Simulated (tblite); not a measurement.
## CH4ClFSSi: energy and gradient calculation

System: CH4ClFSSi, SMILES C[Si](F)(S)Cl.
Method: GFN2-xTB, U-SCC (tblite 0.8.0).

The geometry comes from this level: PBE0-D4/def2-TZVP.

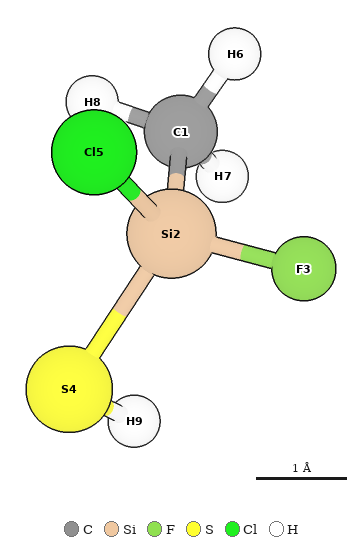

**Figure 1.** The structure (ball-and-stick view, seen at an oblique angle; atoms are numbered from 1 in the order of the input).

### Input (calc.py)
```python
import json
import numpy as np
from ase import Atom, Atoms
from tblite.ase import TBLite
from ase.units import kJ, mol as mol_
from ase.units import Debye

molecule = Atoms([
    Atom("C", (-0.227900, -0.923200, -0.725200)),
    Atom("Si", (0.536100, 0.480500, 0.193200)),
    Atom("F", (1.580000, -0.127500, 1.231300)),
    Atom("S", (-0.839100, 1.736900, 1.198400)),
    Atom("Cl", (1.567100, 1.712200, -1.065100)),
    Atom("H", (0.548600, -1.515600, -1.214500)),
    Atom("H", (-0.777400, -1.572700, -0.039500)),
    Atom("H", (-0.919500, -0.552100, -1.483000)),
    Atom("H", (-1.379300, 0.715100, 1.887400)),
])
start = molecule.get_positions()

molecule.calc = TBLite(
    method="GFN2-xTB",
    charge=0,
    accuracy=0.1,
    spin_polarization=1.0,
    verbosity=0,
)
print(f"Potential energy: {molecule.get_potential_energy() / (kJ / mol_):.6f} kJ/mol")
print(f"Dipole: {np.linalg.norm(molecule.get_dipole_moment()) / Debye:.4f} D")
for a, q in zip(molecule, molecule.get_charges()):
    print(f"{a.symbol}{a.index + 1} {q:+.4f}")
print("Forces (eV/angstrom):")
for a, F in zip(molecule, molecule.get_forces()):
    print(f"{a.symbol:<2} {F[0]:11.6f} {F[1]:11.6f} {F[2]:11.6f}")
json.dump(dict(energy=molecule.get_potential_energy(), forces=molecule.get_forces().tolist(), dipole=molecule.get_dipole_moment().tolist(), charges=molecule.get_charges().tolist(),
               symbols=molecule.get_chemical_symbols(), start=start.tolist(), final=molecule.positions.tolist()), open("results.json", "w"))
```

Run as:
```bash
python calc.py
```

### Output
```
Potential energy: -48707.321453 kJ/mol
Dipole: 3.2180 D
C1 -0.2018
Si2 +0.6129
F3 -0.2336
S4 -0.3022
Cl5 -0.2244
H6 +0.0631
H7 +0.0579
H8 +0.0639
H9 +0.1642
Forces (eV/angstrom):
C    -0.419830   -0.748562   -0.349233
Si    0.675792    1.337410   -0.696891
F     0.390034   -0.226714    0.496037
S    -0.446880   -0.218542    0.510009
Cl   -0.134045   -0.302193    0.296110
H    -0.252137    0.031345    0.032144
H     0.042213   -0.013431   -0.257802
H     0.083766   -0.223378    0.070414
H     0.061089    0.364065   -0.100787
```

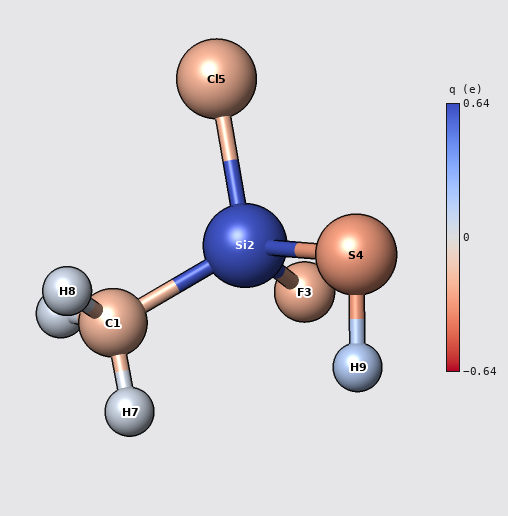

**Figure 2.** Mulliken charges, as the colour of each atom (ball-and-stick view, seen at a tilt; atoms are numbered from 1 in the order of the input). By element: C −0.20, Si +0.61, F −0.23, S −0.30, Cl −0.22 and H +0.06 to +0.16 e.

### Key numbers

```json
{"quantity": "outcome", "value": "converged"}
{"quantity": "total energy", "value": "−18.551639 hartree"}
{"quantity": "largest force", "value": "1.653 eV/Å"}
{"quantity": "dipole moment", "value": "3.22 D"}
{"quantity": "hardware", "value": "1 thread of Intel Xeon @ 2.70GHz, 189 GiB of memory available, shared host"}
{"quantity": "peak memory", "value": "0.067 GiB"}
```

The tblite run behind this (9 atoms in its input) needed 0.33 s on one thread of Intel Xeon at 2.7 GHz. The machine was shared with other jobs.
